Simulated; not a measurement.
# ZrC seen along its three axes

ZrC, hexagonal, space group P6₃mc (No. 186); a = 3.858 Å and c = 4.671 Å. Cell and atoms were relaxed with PBEsol.

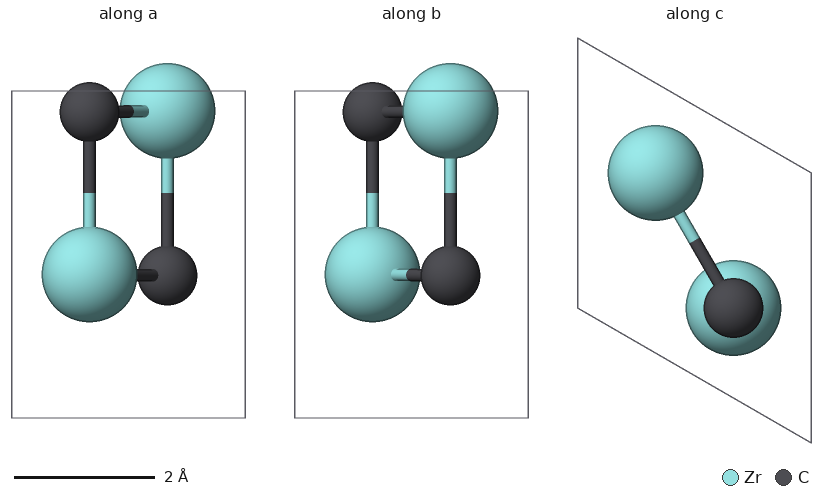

Down c the outline of the cell is a rhombus with angles of 60° and 120°, 3.86 Å on a side. The other two views show the cell's height c = 4.67 Å.

Atoms that lie behind one another merge in such a view: the 4 balls drawn show at 4 places down a, 4 places down b and 2 places down c.

This arrangement was built for the calculation; it isn't taken from a measured crystal.

Measured cost: 46 s on 2 threads of Arm Neoverse V2, shared host (cell relaxation, PBEsol, ZrC, 4 atoms, k-mesh 12×12×10, cutoff 420 eV).
